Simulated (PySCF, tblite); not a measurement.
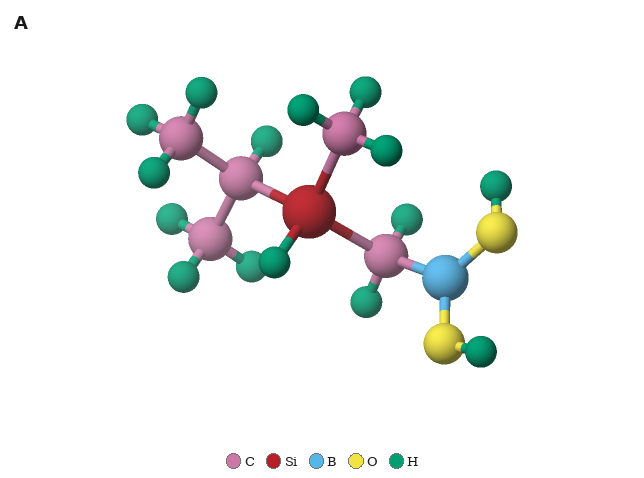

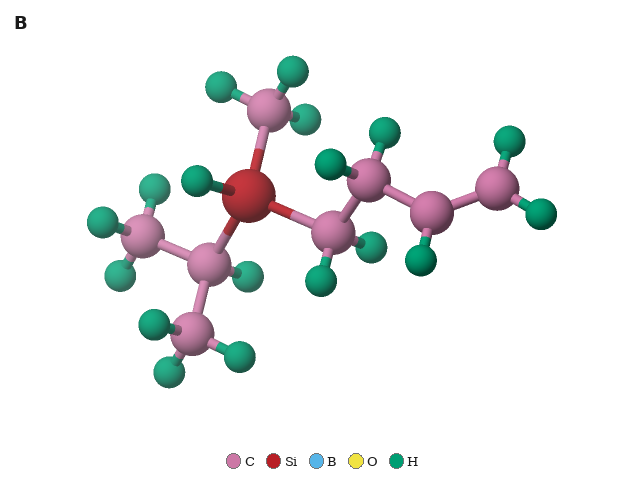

Two related species, optimised with GFN2-xTB; properties computed with PySCF 2.14.0. Both: charge 0, singlet.

Question. Identify both.

Answer. A is C5H15BO2Si (CC(C)[Si@H](C)CB(O)O), B is C8H18Si (C=CCC[Si@@H](C)C(C)C).

Compare them. With PBE0/pcSseg-1: dipole moment (D), HOMO–LUMO gap (eV), HOMO energy (Kohn–Sham orbital) (eV), shielding of Si (ppm), Hirshfeld charge of Si (e), IAO charge of Si (e). With GFN2-xTB: mean Si–C length (Å), mean Si–H length (Å).

```json
{"quantity": "dipole moment (D)", "A": "1.72", "B": "0.51"}
{"quantity": "HOMO–LUMO gap (eV)", "A": "8.54", "B": "7.80"}
{"quantity": "HOMO energy (Kohn–Sham orbital) (eV)", "A": "−7.68", "B": "−7.29"}
{"quantity": "shielding of Si (ppm)", "A": "357.1", "B": "353.4"}
{"quantity": "Hirshfeld charge of Si (e)", "A": "0.37", "B": "0.37"}
{"quantity": "IAO charge of Si (e)", "A": "0.92", "B": "0.90"}
{"quantity": "mean Si–C length (Å)", "A": "1.911", "B": "1.908"}
{"quantity": "mean Si–H length (Å)", "A": "1.474", "B": "1.477"}
```

Each is one conformer, and GFN2-xTB frequency runs at these geometries show minima.

The geometry is semi-empirical. Around B, Si such bond lengths and angles can be off by a tenth of an ångström or more and by several degrees, and values that hang on the shape move with them.

Wall time of the runs with 24 to 27 atoms in the input: PBE0/pcSseg-1 NMR shielding in PySCF (2 runs), 94 s to 2.2 min each. They ran on one thread of Arm Neoverse N1. The times give a sense of scale. The hosts were shared with other jobs, which can slow a run.
